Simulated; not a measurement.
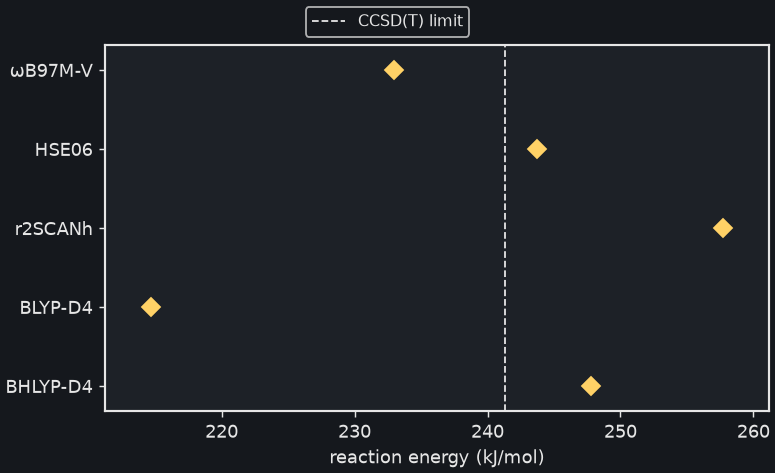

Electronic reaction energy of CH₆OSSi (CO[SiH2]S) → H₂S (S) + CH₄OSi (CO[SiH]) [singlet] (SMILES in brackets) at several levels (functionals in def2-TZVPP unless a basis is named), isolated molecules at PBE0-D4 triple-zeta geometries, minima by their frequencies, no zero-point or thermal terms. The line is frozen-core CCSD(T) at the basis limit (MP2 extrapolated from triple and quadruple zeta, plus CCSD(T) less MP2 in a smaller set). No dispersion term is added to HSE06 and r2SCANh. The limit lies 8.4 kJ/mol from CCSD(T)/def2-TZVPP, so the line itself is uncertain by a part of that.

Question: What do zero-point energy and temperature add?

Answer: Zero-point change −12.4 kJ/mol; at 298.15 K and 1 bar the CCSD(T) limit plus thermal terms gives an enthalpy of reaction of 232.4 and a free energy of 190.9 kJ/mol (harmonic PBE0-D4 modes, ideal gas).

Question: Give the values.

Answer:
| level | kJ/mol | less CCSD(T) limit |
| --- | --- | --- |
| ωB97M-V | 233.0 | −8.4 |
| HSE06 | 243.7 | 2.4 |
| r2SCANh | 257.7 | 16.4 |
| BLYP-D4 | 214.7 | −26.6 |
| BHLYP-D4 | 247.7 | 6.4 |
| CCSD(T) limit | 241.3 | 0.0 |

Caveats: one conformer of each flexible molecule.
